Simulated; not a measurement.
# Calculations on CH₄BN

### Relaxation

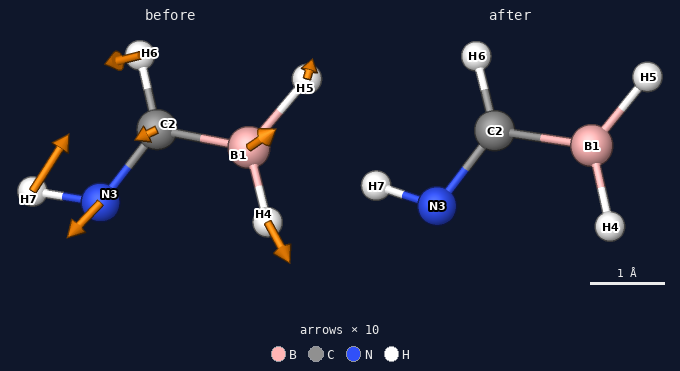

The structure of CH₄BN before (left) and after (right) a relaxation, at one scale. The orange arrows give the displacements, magnified 10 times.

A ball-and-stick model, seen at a tilt.

The run was meant to prepare an end point of a later path (torsion) calculation, from a guessed geometry; whether the relaxed structure still is that end point isn't judged here.

Method: RKS BLYP-D4/def2-SVP.

Input file:
```yaml
crystal:
  periodic: [false, false, false]
  atoms:
    - { symbol: B, position_ang: [-0.86, 0.3047, -0.6015] }
    - { symbol: C, position_ang: [0.3214, 0.0944, 0.3091] }
    - { symbol: "N", position_ang: [0.8489, -1.0556, 0.3222] }
    - { symbol: H, position_ang: [-1.2612, -0.5084, -1.295] }
    - { symbol: H, position_ang: [-1.4175, 1.4071, -0.6533] }
    - { symbol: H, position_ang: [0.7069, 0.9201, 0.9265] }
    - { symbol: H, position_ang: [1.7228, -1.2302, 0.9462] }
basis:
  gaussian: { orbitals: def2-SVP }
hamiltonian:
  xc: blyp
  dispersion: d4
relax:
  f_tol: 0.015
  max_steps: 40
output:
  orbitals: {}
```

Run as
```bash
dft run input.yaml --threads 1 --pin off --max-ram 2048MiB --backend cpu --events-out ev --progress --plain --runs-dir out
```

### Summarise the run.

The largest move after the best rigid fit is that of H7, 0.094 Å. Largest moves by element: H 0.094 Å, N 0.068 Å, B 0.054 Å, C 0.035 Å. Among the contacts that change: B1–C2 1.506 → 1.575 Å, B1–H4 1.142 → 1.210 Å, N3–H7 1.088 → 1.043 Å, C2–N3 1.265 → 1.299 Å. Bond angles that change, for instance: C2–N3–H7 119.1° → 110.3°, C2–B1–H4 122.9° → 119.0°, H4–B1–H5 116.8° → 120.6°. After 5 accepted moves (6 points after the start) the energy has fallen by 0.269 eV. Largest force component: 2.9 eV/Å at the start, 0.0054 eV/Å at the end. The line search rejected the trial step at point 2 of the run, counted from 0. Cost: 12 s on 1 thread of Arm Neoverse V1 (shared host), peak memory 0.12 GiB.

### Relaxation

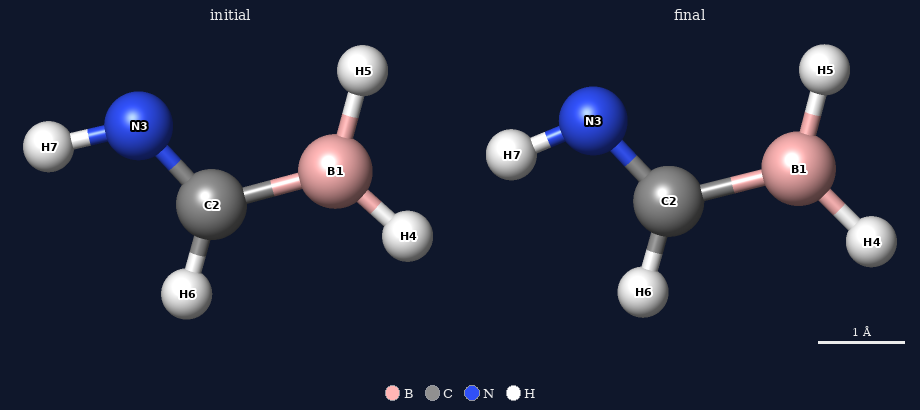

The structure of CH4BN before (left) and after (right) a relaxation, at one scale.

A ball-and-stick model, seen face on.

The run was meant to prepare an end point of a later path (torsion) calculation, from a guessed geometry; whether the relaxed structure still is that end point isn't judged here.

The calculation used RKS BLYP-D4/def2-SVP.

Input
```yaml
crystal:
  periodic: [false, false, false]
  atoms:
    - { symbol: B, position_ang: [-0.86, 0.3047, -0.6015] }
    - { symbol: C, position_ang: [0.3214, 0.0944, 0.3091] }
    - { symbol: "N", position_ang: [0.70707, 1.08185, 0.99985] }
    - { symbol: H, position_ang: [-1.2612, -0.5084, -1.295] }
    - { symbol: H, position_ang: [-1.4175, 1.4071, -0.6533] }
    - { symbol: H, position_ang: [0.81473, -0.88774, 0.36909] }
    - { symbol: H, position_ang: [1.53812, 0.95295, 1.68999] }
basis:
  gaussian: { orbitals: def2-SVP }
hamiltonian:
  xc: blyp
  dispersion: d4
relax:
  f_tol: 0.015
  max_steps: 40
output:
  orbitals: {}
```

Command:
```bash
dft run input.yaml --threads 1 --pin off --max-ram 2048MiB --backend cpu --events-out ev --progress --plain --runs-dir out
```

### Summarise the run.

The energy falls by 0.279 eV in 6 geometry steps. Largest force component: 2.3 eV/Å at the start, 0.01 eV/Å at the end. The atom that moves furthest after the best rigid fit is H7 (0.10 Å). By element the largest moves are H 0.10 Å, N 0.09 Å, B 0.05 Å, C 0.05 Å. Near-neighbour distances that change, for instance: B1–H4 1.142 → 1.214 Å, B1–C2 1.506 → 1.575 Å, N3–H7 1.088 → 1.043 Å, C2–N3 1.265 → 1.300 Å. Among the angles between lasting bonds that change: C2–N3–H7 119.1° → 110.3°, H4–B1–H5 116.8° → 120.6°, C2–B1–H4 122.9° → 120.4°. Cost: 12 s on 1 thread of Arm Neoverse V1 (shared host), peak memory 0.12 GiB.

### Path

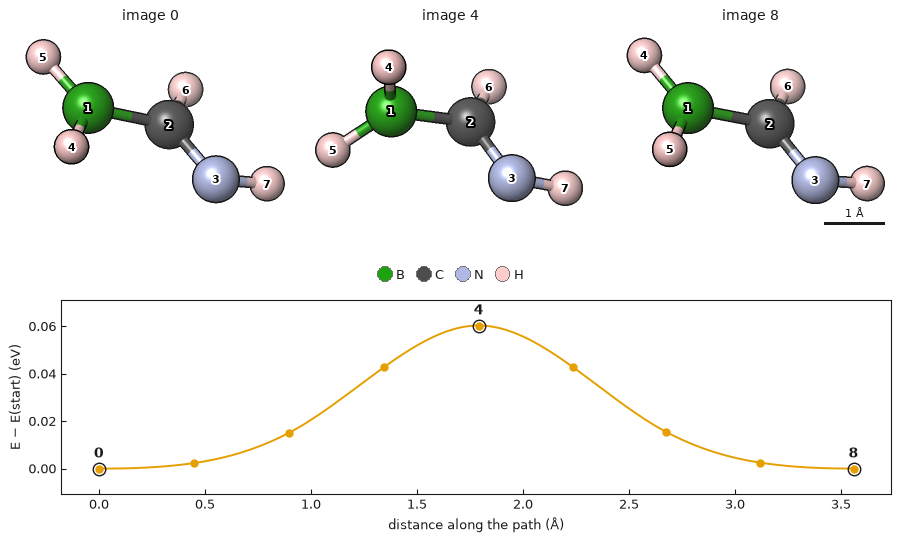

A search for the minimum-energy path of CH4BN by the nudged elastic band. Images are numbered from 0 (start) to 8 (end). The picture is a ball-and-stick view, seen from a free direction.

These are results of RKS BLYP-D4/def2-SVP, not measurements. Set-up: 7 movable images; climbing image; force threshold 0.05 eV/Å; iteration limit 60; starting path through a guess of the saddle point.

Describe the mechanism and the energy profile.

Answer. The two ends have the same energy, and the highest point, image 4, lies 0.060 eV above the start. The motion is a rotation about the B1–C2 bond by about 180°. No bond forms or breaks between the ends. Bond angles that change up to the highest image, for instance: B1–C2–N3 118.7° → 109.2°, B1–C2–H6 120.0° → 126.0°. The band converged in 13 iterations. The largest component of the band force went from 40 to 0.036 eV/Å. The climbing image converged on the top of the path. Its vibrational analysis gives one imaginary mode (198i cm⁻¹), as a transition state must have.
